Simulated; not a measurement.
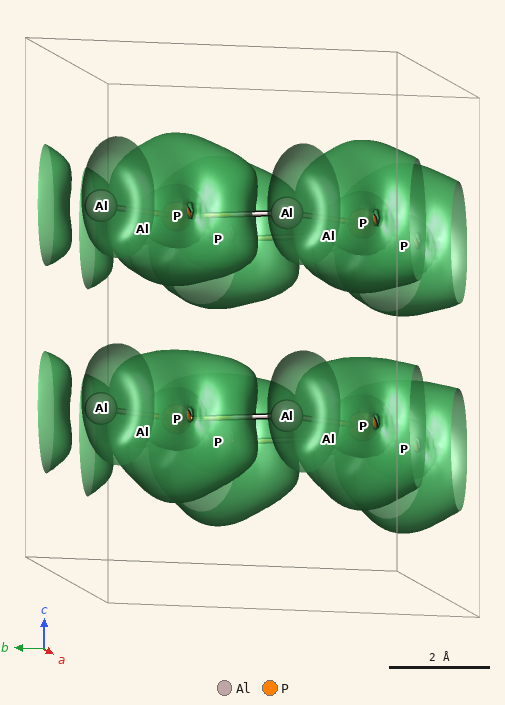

*AlP (slab). Isosurface of the ELF at 0.7 (green), seen at an oblique angle. Core shells and regions of very low density are left out. Sticks mark near contacts.*

A point of a scan over the structure, not its minimum; PAW files of the earlier set (soft_1).

All numbers below come from DFT PBE+D3(BJ), scalar-relativistic, plane waves, PAW.

### Identify the bonds, lone pairs and shells in this picture.

At this value the surface marks out two regions on P in which the atom's valence shell and bonds are merged, counted in one cell of 4 atoms. Counts are for one cell; the picture repeats the cell along the surface. Profiles from the grid: Al–P (2.27 Å): the ELF peaks at about 0.95 between the atoms; a covalent bond.

Run time: the PBE+D3(BJ) single point behind this (4 atoms in its input) took 2.7 s of wall time on one thread of Intel Xeon 6975P-C (Granite Rapids), with a peak memory of 0.41 GiB. The host was shared, and the program was a development build.
